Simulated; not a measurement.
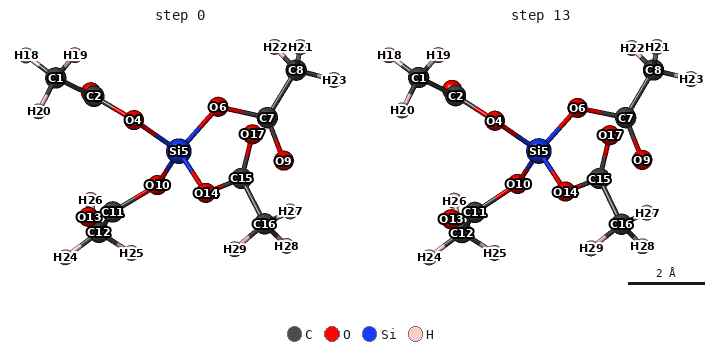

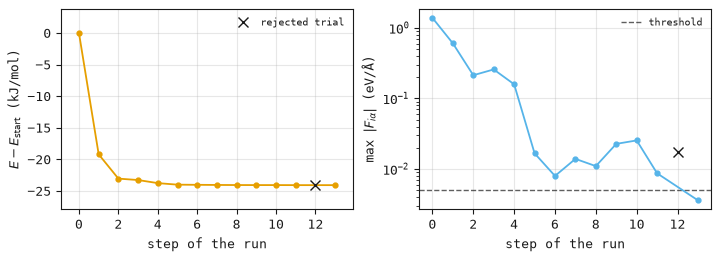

First and last geometry of a relaxation of C$_{8}$H$_{12}$O$_{8}$Si, with the history of the run. The picture is a ball-and-stick view, seen at a tilt.

The start comes from PBE-D4/def2-SVP.

These are results of RKS PBE0-D4/def2-TZVP, not measurements. Set-up: force threshold 0.005 eV/Å; at most 150 steps.

> Did the run converge, and what did it change?

It converged. An H atom moves most after the best rigid fit: 0.11 Å. By element the largest moves are H 0.11 Å, O 0.09 Å, C 0.09 Å. Si stays in place. Some distances before and after: O–Si 1.682 → 1.641 Å, C–O 1.373 → 1.354 Å, C–H 1.103 → 1.087 Å, C–O 1.213 → 1.198 Å. Among the angles between lasting bonds that change: C–O–Si 122.0° → 124.2°. Over 12 accepted moves (13 points after the start) the energy falls by 24.1 kJ/mol. Largest force component: 1.4 eV/Å at the start, 0.0036 eV/Å at the end. The line search rejected the trial step at point 12 of the run, counted from 0.

| step | E − E(0), kJ/mol | largest force component, eV/Å | note |
| --- | --- | --- | --- |
| 0 | 0.00 | 1.3880 |  |
| 1 | -19.19 | 0.6048 |  |
| 2 | -23.03 | 0.2135 |  |
| 3 | -23.26 | 0.2580 |  |
| 4 | -23.75 | 0.1590 |  |
| 5 | -23.99 | 0.0167 |  |
| 6 | -24.01 | 0.0080 |  |
| 7 | -24.04 | 0.0139 |  |
| 8 | -24.05 | 0.0110 |  |
| 9 | -24.05 | 0.0227 |  |
| 10 | -24.06 | 0.0255 |  |
| 11 | -24.06 | 0.0087 |  |
| 12 | -24.06 | 0.0176 | rejected |
| 13 | -24.06 | 0.0036 |  |

The PBE0-D4/def2-TZVP relaxation behind this (29 atoms in its input) needed 25 s of wall time on one NVIDIA H100 GPU, with 11 threads (processor not recorded). The program was a development build.
